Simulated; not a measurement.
**SiPN₃H₁₀: geometry relaxation (part 1 of 2)**

The run: geometry relaxation of SiPN₃H₁₀. Method and program: RKS PBE-D4/def2-SVP.

The input holds or restrains some coordinates. It belongs to a series of runs on one base structure; here: pulled along the bonds that form and break, towards end B. Figures and captions count atoms from 1; the log counts them from 0 in places.

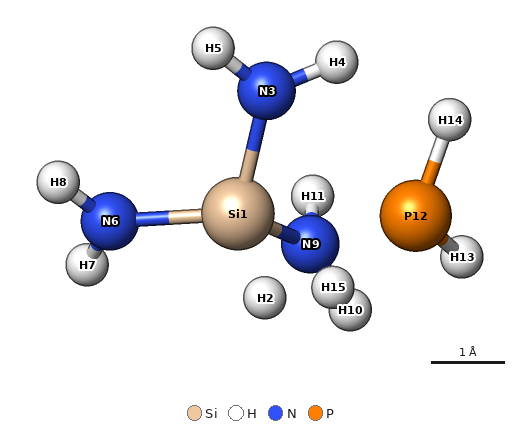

**Figure 1.** The structure as given in the input (ball-and-stick view, seen at a tilt; atoms are numbered from 1 in the order of the input). Bond lengths as drawn: H–N 1.06 Å, H–P 1.42 Å and N–Si 1.82 Å.

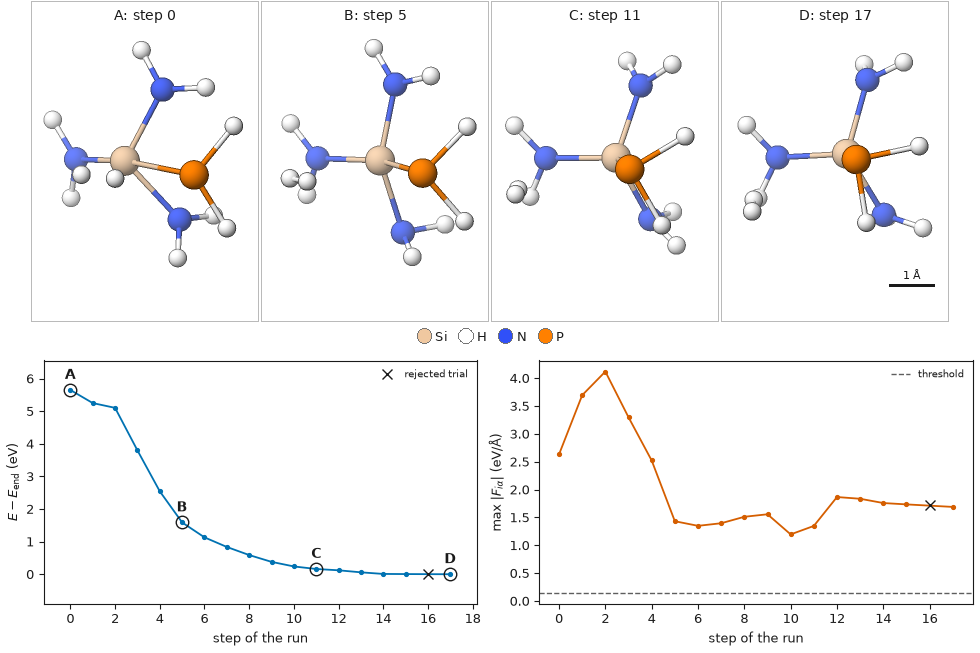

**Figure 2.** Frames of the restrained relaxation (ball-and-stick view, seen at a tilt) above the curves, on which the letters mark them (the first geometry is step 0 here and step 1 in the log).

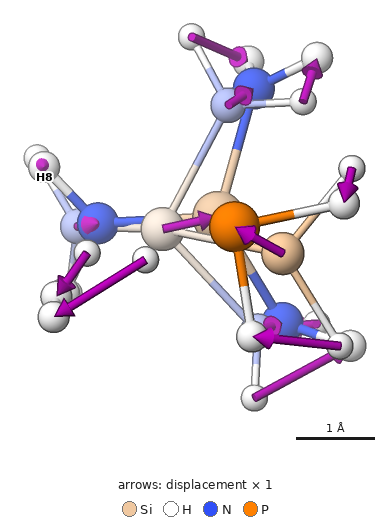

**Figure 3.** Start (faint) and end (solid) with the displacements as pink arrows, at true length (ball-and-stick view, seen at a tilt). The two geometries are laid on each other by the best rigid fit. After 17 geometry steps the energy has fallen by 5.650 eV. The largest force component goes from 2.6 to 1.7 eV/Å. The line search rejected the trial step at point 16 (counted from 0) and went back. The largest move after the best rigid fit is that of H10, 1.56 Å. By element the largest moves are H 1.56 Å, P 0.78 Å, N 0.74 Å, Si 0.74 Å. Among the contacts that change: Si1–P12 2.480 → 2.213 Å, H2–H15 0.952 → 0.724 Å, Si1–N6 1.819 → 1.744 Å, Si1–N3 1.820 → 1.750 Å. New bonds form: H2–H15 (0.95 → 0.72 Å). Among the angles that change: N6–Si1–P12 173.4° → 121.8°, N9–Si1–P12 64.4° → 107.9°, N3–Si1–P12 75.8° → 101.6°. (Atoms are counted from 1 in the order of the input.)

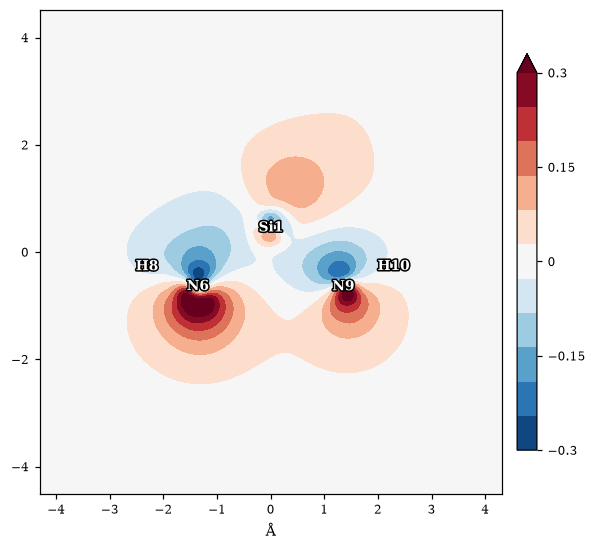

**Figure 4.** One frontier orbital on the plane of atoms Si1, N6 and H8 (values in Å⁻³ᐟ²; the overall sign is arbitrary). The HOMO−1, at −5.46 eV.

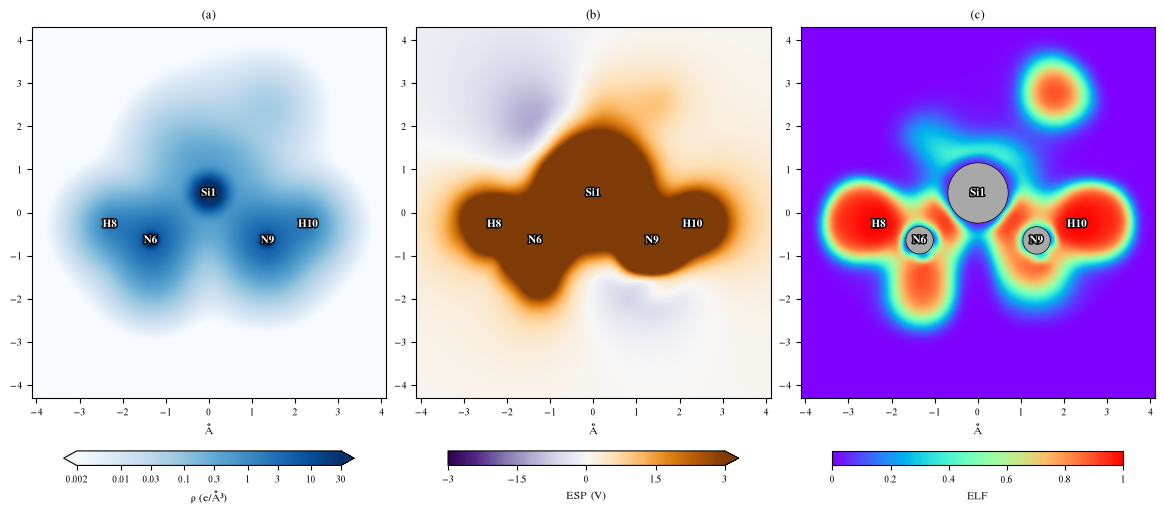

**Figure 5.** (a) electron density; (b) molecular electrostatic potential; (c) ELF on the plane of atoms Si1, N6 and H8. Grey discs, where drawn, cover atomic cores. Atoms in the plane: Si, N and H. Si–N (1.74 Å): ρ at the midpoint is about 1 e/Å³; the ELF peaks at about 0.90 between the atoms, which marks a polar covalent bond.

The input that produced these results follows, with the program's output.

The input
```yaml
crystal:
  periodic: [false, false, false]
  atoms:
    - { symbol: Si, position_ang: [0.0, 0.0, 0.0] }
    - { symbol: H, position_ang: [0.0, 0.0, 1.81] }
    - { symbol: "N", position_ang: [1.7163, 0.0, -0.6061] }
    - { symbol: H, position_ang: [2.2145, -0.918, -0.7868] }
    - { symbol: H, position_ang: [2.2175, 0.918, -0.7783] }
    - { symbol: "N", position_ang: [-0.8572, 1.4851, -0.6061] }
    - { symbol: H, position_ang: [-1.8773, 1.43, -0.8888] }
    - { symbol: H, position_ang: [-0.3367, 2.4058, -0.6766] }
    - { symbol: "N", position_ang: [-0.8572, -1.4851, -0.6061] }
    - { symbol: H, position_ang: [-1.3922, -2.1014, 0.0704] }
    - { symbol: H, position_ang: [-0.8219, -1.7344, -1.6357] }
    - { symbol: P, position_ang: [0.9228, -2.165, 0.782] }
    - { symbol: H, position_ang: [0.0303, -3.2136, 0.4353] }
    - { symbol: H, position_ang: [2.1821, -2.3934, 0.1669] }
    - { symbol: H, position_ang: [0.3721, -0.8731, 1.8858] }
basis:
  gaussian: { orbitals: def2-SVP }
hamiltonian:
  xc: pbe
  dispersion: d4
relax:
  f_tol: 0.15
  max_steps: 25
  restrain:
    - { distance: [0, 11], at: 2.18, k: 30.0 }
    - { distance: [14, 1], at: 0.66, k: 30.0 }
    - { distance: [0, 1], at: 2.66, k: 30.0 }
    - { distance: [14, 11], at: 2.62, k: 30.0 }
output:
  orbitals: {}
```

Run as:
```bash
dft run input.yaml --threads 4 --pin off --max-ram 5120MiB --backend cpu --events-out ev --progress --plain --runs-dir out
```

The program's output
```
The last accepted step is kept in [file] (removed where the run ends without a failure and the disk answers)
Engine: dft, x86_64-unknown-linux-gnu
Functional definition: PBE
  parameter kappa = 0.804
  parameter beta = 0.06672455060314922
  exchange = pbe_x(kappa = kappa, mu = beta*pi^2/3)
  correlation = pbe_c(beta = beta)
1499 factors; their error is unknown
mean field evaluation 1: about -21752.1283 eV, gradient 9.9e1 eV
mean field evaluation 2: about -21638.0626 eV, gradient 2.1e2 eV
mean field evaluation 4: about -21768.2212 eV, gradient 3.2e1 eV
mean field evaluation 8: about -21772.2160 eV, gradient 1.8e0 eV
mean field evaluation 16: about -21772.1486 eV, gradient 2.2e-2 eV
mean field -21772.14863114 eV, -800.1117045020 hartree, gradient 1.0e-5 eV, S^2 0.000000; 1 other end points of the search recorded, 0 dependent functions left out
the calculation of the forces begins
reference -21772.14867201 eV, -800.1117060039 hartree; 30, 30 occupied and 98, 98 virtual orbitals, 1499 factors
relax step   1: F+E_penalty+E_count = -21772.54097872 eV  Δ(F+E_penalty+E_count) = +0.000e0 eV  max|allowed force component| = 2.632e0 eV/Å  E_restraint = 23.89458737 eV  max|allowed force component, restraints' pulls added| = 2.643e1 eV/Å  Δτ_max = 0.0000 Å  (48 SCF iters, accepted)
  distance Si 0 - P 11 = 2.4800 Å
  distance H 14 - H 1 = 0.9521 Å
  distance Si 0 - H 1 = 1.8100 Å
  distance H 14 - P 11 = 1.7862 Å
these checks for a lower state are left out or cut short: starts, cluster_reference, orbital_swaps, neighbouring_geometries, increment
1499 factors; their error is unknown
mean field evaluation 32: about -21772.5512 eV, gradient 2.4e-1 eV
mean field -21772.55131735 eV, -800.1265029473 hartree, gradient 9.4e-6 eV, S^2 0.000000; 0 other end points of the search recorded, 0 dependent functions left out
[... from here on the field's lines of each further geometry are left out, up to the last ...]
relax step   2: F+E_penalty+E_count = -21772.94218796 eV  Δ(F+E_penalty+E_count) = -4.012e-1 eV  max|allowed force component| = 3.695e0 eV/Å  E_restraint = 10.05261043 eV  max|allowed force component, restraints' pulls added| = 1.632e1 eV/Å  Δτ_max = 0.1947 Å  (38 SCF iters, accepted)
relax step   3: F+E_penalty+E_count = -21773.08888807 eV  Δ(F+E_penalty+E_count) = -1.467e-1 eV  max|allowed force component| = 4.119e0 eV/Å  E_restraint = 2.88035431 eV  max|allowed force component, restraints' pulls added| = 7.813e0 eV/Å  Δτ_max = 0.1947 Å  (38 SCF iters, accepted)
relax step   4: F+E_penalty+E_count = -21774.39339514 eV  Δ(F+E_penalty+E_count) = -1.305e0 eV  max|allowed force component| = 3.298e0 eV/Å  E_restraint = 0.38788736 eV  max|allowed force component, restraints' pulls added| = 2.801e0 eV/Å  Δτ_max = 0.1945 Å  (37 SCF iters, accepted)
relax step   5: F+E_penalty+E_count = -21775.64802182 eV  Δ(F+E_penalty+E_count) = -1.255e0 eV  max|allowed force component| = 2.523e0 eV/Å  E_restraint = 0.16394790 eV  max|allowed force component, restraints' pulls added| = 1.215e0 eV/Å  Δτ_max = 0.1949 Å  (35 SCF iters, accepted)
relax step   6: F+E_penalty+E_count = -21776.60334740 eV  Δ(F+E_penalty+E_count) = -9.553e-1 eV  max|allowed force component| = 1.432e0 eV/Å  E_restraint = 0.23953091 eV  max|allowed force component, restraints' pulls added| = 2.075e0 eV/Å  Δτ_max = 0.1948 Å  (35 SCF iters, accepted)
relax step   7: F+E_penalty+E_count = -21777.06039669 eV  Δ(F+E_penalty+E_count) = -4.570e-1 eV  max|allowed force component| = 1.350e0 eV/Å  E_restraint = 0.17221451 eV  max|allowed force component, restraints' pulls added| = 8.620e-1 eV/Å  Δτ_max = 0.1950 Å  (29 SCF iters, accepted)
relax step   8: F+E_penalty+E_count = -21777.35480643 eV  Δ(F+E_penalty+E_count) = -2.944e-1 eV  max|allowed force component| = 1.396e0 eV/Å  E_restraint = 0.12227168 eV  max|allowed force component, restraints' pulls added| = 7.549e-1 eV/Å  Δτ_max = 0.1952 Å  (29 SCF iters, accepted)
relax step   9: F+E_penalty+E_count = -21777.60296014 eV  Δ(F+E_penalty+E_count) = -2.482e-1 eV  max|allowed force component| = 1.512e0 eV/Å  E_restraint = 0.09790547 eV  max|allowed force component, restraints' pulls added| = 5.197e-1 eV/Å  Δτ_max = 0.1960 Å  (28 SCF iters, accepted)
relax step  10: F+E_penalty+E_count = -21777.81172646 eV  Δ(F+E_penalty+E_count) = -2.088e-1 eV  max|allowed force component| = 1.557e0 eV/Å  E_restraint = 0.09905034 eV  max|allowed force component, restraints' pulls added| = 4.684e-1 eV/Å  Δτ_max = 0.2000 Å  (28 SCF iters, accepted)
relax step  11: F+E_penalty+E_count = -21777.95242268 eV  Δ(F+E_penalty+E_count) = -1.407e-1 eV  max|allowed force component| = 1.196e0 eV/Å  E_restraint = 0.12809882 eV  max|allowed force component, restraints' pulls added| = 1.046e0 eV/Å  Δτ_max = 0.1951 Å  (27 SCF iters, accepted)
relax step  12: F+E_penalty+E_count = -21778.03037962 eV  Δ(F+E_penalty+E_count) = -7.796e-2 eV  max|allowed force component| = 1.348e0 eV/Å  E_restraint = 0.11745472 eV  max|allowed force component, restraints' pulls added| = 8.420e-1 eV/Å  Δτ_max = 0.2000 Å  (27 SCF iters, accepted)
relax step  13: F+E_penalty+E_count = -21778.07049273 eV  Δ(F+E_penalty+E_count) = -4.011e-2 eV  max|allowed force component| = 1.867e0 eV/Å  E_restraint = 0.08482033 eV  max|allowed force component, restraints' pulls added| = 4.158e-1 eV/Å  Δτ_max = 0.1950 Å  (29 SCF iters, accepted)
relax step  14: F+E_penalty+E_count = -21778.13275836 eV  Δ(F+E_penalty+E_count) = -6.227e-2 eV  max|allowed force component| = 1.836e0 eV/Å  E_restraint = 0.08444981 eV  max|allowed force component, restraints' pulls added| = 2.369e-1 eV/Å  Δτ_max = 0.1998 Å  (28 SCF iters, accepted)
relax step  15: F+E_penalty+E_count = -21778.18209988 eV  Δ(F+E_penalty+E_count) = -4.934e-2 eV  max|allowed force component| = 1.759e0 eV/Å  E_restraint = 0.08302101 eV  max|allowed force component, restraints' pulls added| = 2.015e-1 eV/Å  Δτ_max = 0.1998 Å  (28 SCF iters, accepted)
relax step  16: F+E_penalty+E_count = -21778.18600425 eV  Δ(F+E_penalty+E_count) = -3.904e-3 eV  max|allowed force component| = 1.735e0 eV/Å  E_restraint = 0.07668147 eV  max|allowed force component, restraints' pulls added| = 1.970e-1 eV/Å  Δτ_max = 0.1215 Å  (28 SCF iters, accepted)
relax step  17: F+E_penalty+E_count = -21778.18416599 eV  Δ(F+E_penalty+E_count) = +1.838e-3 eV  max|allowed force component| = 1.723e0 eV/Å  E_restraint = 0.07730859 eV  max|allowed force component, restraints' pulls added| = 1.971e-1 eV/Å  Δτ_max = 0.0961 Å  (28 SCF iters, rejected (line search))
the calculation of the forces begins
reference -21777.80818503 eV, -800.3196892712 hartree; 30, 30 occupied and 98, 98 virtual orbitals, 1499 factors
relax step  18: F+E_penalty+E_count = -21778.19125316 eV  Δ(F+E_penalty+E_count) = -5.249e-3 eV  max|allowed force component| = 1.689e0 eV/Å  E_restraint = 0.08026465 eV  max|allowed force component, restraints' pulls added| = 6.280e-2 eV/Å  Δτ_max = 0.0467 Å  (28 SCF iters, accepted)
  distance Si 0 - P 11 = 2.2130 Å
  distance H 14 - H 1 = 0.7241 Å
  distance Si 0 - H 1 = 2.6695 Å
  distance H 14 - P 11 = 2.6280 Å
1499 factors; their error is unknown
mean field evaluation 160: about -21777.8627 eV, gradient 2.9e0 eV
mean field -21777.80814366 eV, -800.3196877511 hartree, gradient 2.4e-5 eV, S^2 0.000000; 1 other end points of the search recorded, 0 dependent functions left out
the calculation of the forces begins
reference -21777.80818503 eV, -800.3196892712 hartree; 30, 30 occupied and 98, 98 virtual orbitals, 1499 factors
Total energy: -21778.19129452 eV, -800.3337682855 hartree
Atom 0 at     0.356911    -0.502054    -0.398308 Å, force    -0.236589     0.518991    -1.051982 eV/Å
Atom 1 at    -0.579786     0.113179     2.024581 Å, force    -0.183648     1.041250    -1.306506 eV/Å
Atom 2 at     1.813000    -0.003831    -1.230429 Å, force    -0.009449     0.030163    -0.052471 eV/Å
Atom 3 at     2.562673    -0.678468    -1.399222 Å, force    -0.006888     0.003680     0.003377 eV/Å
Atom 4 at     1.716348     0.632556    -2.028145 Å, force     0.008066    -0.028348     0.031087 eV/Å
Atom 5 at    -0.435942     1.027332    -0.124594 Å, force    -0.018557    -0.005104     0.015445 eV/Å
Atom 6 at    -1.410561     1.038467     0.184244 Å, force     0.037127     0.000785    -0.019737 eV/Å
Atom 7 at     0.091788     1.811981     0.263589 Å, force    -0.007929    -0.012341    -0.004837 eV/Å
Atom 8 at    -0.913768    -1.439786    -1.155720 Å, force    -0.023927    -0.062550    -0.056531 eV/Å
Atom 9 at    -0.770650    -2.449549    -1.249036 Å, force    -0.004246     0.044869     0.022049 eV/Å
Atom 10 at    -1.340656    -1.070810    -2.012877 Å, force     0.019692     0.013428     0.041784 eV/Å
Atom 11 at     1.183000    -1.700720     1.268515 Å, force     0.494088    -0.660368     0.684751 eV/Å
Atom 12 at    -0.004414    -2.498791     1.423802 Å, force     0.018662    -0.033086     0.019101 eV/Å
Atom 13 at     1.793004    -2.651895     0.363073 Å, force    -0.023310     0.017888    -0.014780 eV/Å
Atom 14 at    -0.547849    -0.272710     2.636427 Å, force    -0.063090    -0.869257     1.689250 eV/Å
Dipole moment:    -0.125825     0.030836    -0.475543 e Å
```

Trajectory as extended XYZ (Å, eV, eV/Å), 18 frames, from step=1 to step=18
```
15
Properties=species:S:1:pos:R:3:forces:R:3 step=1 energy=-21772.54098
Si    0.0000    0.0000    0.0000    0.9382  -1.4422  -2.0092
H     0.0000    0.0000    1.8100   -0.3454   0.6260   0.2317
N     1.7163    0.0000   -0.6061   -0.5390   1.7935  -0.0485
H     2.2145   -0.9180   -0.7868   -0.5797   1.6379   0.3663
H     2.2175    0.9180   -0.7783   -0.3139  -1.2678  -0.2802
N    -0.8572    1.4851   -0.6061    0.7915  -0.6552   0.3720
H    -1.8773    1.4300   -0.8888    1.5348   0.3166   0.4882
H    -0.3367    2.4058   -0.6766   -1.1203  -1.0998  -0.0196
N    -0.8572   -1.4851   -0.6061   -2.6318   1.3111  -1.8615
H    -1.3922   -2.1014    0.0704    0.5142   0.9487  -1.5699
H    -0.8219   -1.7344   -1.6357   -0.9285   0.2807   1.1412
P     0.9228   -2.1650    0.7820    1.3277  -0.4104   2.3681
H     0.0303   -3.2136    0.4353    0.7226  -0.8017   0.2827
H     2.1821   -2.3934    0.1669    0.3252  -0.8709   0.1831
H     0.3721   -0.8731    1.8858    0.3044  -0.3666   0.3556
15
Properties=species:S:1:pos:R:3:forces:R:3 step=2 energy=-21772.94219
Si    0.0307   -0.0696   -0.1377    0.4101  -0.4114  -0.5833
H     0.0041   -0.0118    1.9907   -0.6780   1.4002   0.3637
N     1.7268    0.0104   -0.6165   -0.2680   1.5663  -0.5103
H     2.2139   -0.9024   -0.7847   -0.2402   1.1879   0.2285
H     2.2182    0.9133   -0.7831   -0.0195  -0.6871  -0.4810
N    -0.8471    1.4717   -0.6031    0.9389  -1.0154   0.2187
H    -1.8621    1.4320   -0.8832    1.2615   0.1850   0.4609
H    -0.3454    2.3945   -0.6757   -0.8427  -0.9439   0.0008
N    -0.8930   -1.4835   -0.6354   -2.4732   1.2147  -1.8404
H    -1.3901   -2.0942    0.0562    0.4422   0.6944  -1.2823
H    -0.8363   -1.7384   -1.6366   -1.0132  -0.2067   0.2775
P     0.9456   -2.1996    0.6818    0.3156   0.4137   3.6947
H     0.0347   -3.2315    0.4342    0.5642  -1.3337  -0.4163
H     2.2013   -2.4088    0.1594    1.1065  -1.1445  -0.7385
H     0.3118   -0.7271    1.9997    0.4959  -0.9195   0.6074
15
Properties=species:S:1:pos:R:3:forces:R:3 step=3 energy=-21773.08889
Si    0.0711   -0.1554   -0.2470   -0.2239   0.8558   0.2032
H    -0.0125    0.0234    2.1539   -1.7708   3.9608   0.3161
N     1.7341    0.0257   -0.6355    0.1820   1.1574  -0.7355
H     2.2159   -0.8841   -0.7830    0.0497   0.9142   0.1598
H     2.2206    0.9126   -0.7953    0.2396  -0.0601  -0.6041
N    -0.8264    1.4437   -0.5999    1.0638  -1.4855   0.2402
H    -1.8405    1.4301   -0.8734    1.1248  -0.0305   0.4755
H    -0.3544    2.3764   -0.6741   -0.5417  -0.8922   0.0813
N    -0.9394   -1.4711   -0.6720   -3.1800   1.1843  -1.6362
H    -1.3836   -2.0856    0.0365    0.3788   0.4268  -1.0406
H    -0.8569   -1.7486   -1.6453   -0.9238  -0.5511  -0.3621
P     0.9546   -2.2118    0.5998    0.2440   0.2938   4.1191
H     0.0471   -3.2588    0.4175    0.5160  -1.1903  -0.6805
H     2.2225   -2.4316    0.1371    1.2479  -1.0211  -0.7279
H     0.2609   -0.6100    2.1466    1.5935  -3.5622   0.1918
```

The PBE-D4/def2-SVP relaxation behind this (15 atoms in its input) took 19 s of wall time on 4 threads of Intel Xeon 6975P-C (Granite Rapids), with a peak memory of 0.2 GiB. The host was shared, so the time is rough. The program was a development build.
